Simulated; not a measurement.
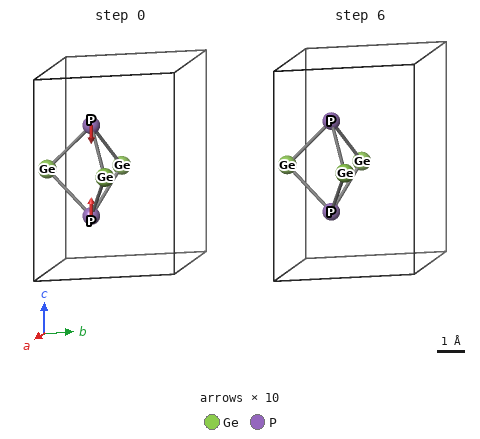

The structure of a crystal of Ge₃P₂ (built on the random type) before (left) and after (right) a relaxation, at one scale. The red arrows give the displacements (the part carried along by the change of the cell is left out), 10 times their true length.

Style: ball-and-stick. Shown: the cell of the calculation, slightly off an axis.

Case: random cell with space group P-6m2 (No. 187).

These are results of an electronic-structure code, DFT PBE, scalar-relativistic, plane waves, PAW, not measurements.

Input
```yaml
crystal:
  lattice:
    - [5.496994115, 0.0, 0.0]
    - [-2.7484970575, 4.760536548, 0.0]
    - [0.0, 0.0, 7.6319068801]
  atoms:
    - { symbol: Ge, position: [0.4896147017, 0.9792294033, 0.5] }
    - { symbol: Ge, position: [0.0207705967, 0.5103852983, 0.5] }
    - { symbol: Ge, position: [0.4896147017, 0.5103852983, 0.5] }
    - { symbol: P, position: [0.6666666667, 0.3333333333, 0.2751046914] }
    - { symbol: P, position: [0.6666666667, 0.3333333333, 0.7248953086] }
basis:
  ecutwfc: 420
kpoints:
  mp_grid: { grid: [6, 6, 4] }
hamiltonian:
  xc: pbe
scf:
  occupations: { method: gaussian, width: 0.02 }
output:
  forces: true
  stress: true
  eigenvalues: true
  write_density: true
  write_potential: true
  elf: true
  volumetric_format: npy
relax:
  adjacent_minimum: "off"
  f_tol: 0.01
  max_steps: 80
  cell: { stress_tol: 0.05 }
```

Command:
```bash
dft run input.yaml --threads 1 --pin off --max-ram 2560MiB --backend cpu --events-out ev --progress --plain --runs-dir out
```

Question: What changed between the two?

Answer: The largest moves relative to the cell, 0.071 Å, are those of P4 and P5. P5 goes along −c. Ge stays in place. Cell: a = b 5.497 → 5.496 Å (0.0 %), c 7.632 → 7.951 Å (+4.2 %). Volume +4.2 %. The space group stays P-6m2 (No. 187). Over 4 accepted moves (6 points after the start) the energy falls by 0.7 meV per atom. Largest force component: 0.0031 eV/Å at the start, 0.0034 eV/Å at the end. Pressure: 0.05 GPa at the start and 0.01 GPa at the end. The line search rejected the trial step at point 3 of the run, counted from 0. At 1 point the geometry stayed and the basis and grid were re-selected for the new cell (energy shift of 0.2 meV per atom at most each time).

The PBE cell relaxation behind this (5 atoms in its input) took 80 s of wall time on one thread of Intel Xeon Platinum 8259CL (Skylake/Cascade Lake), with a peak memory of 0.52 GiB. The host was shared, and the program was a development build.
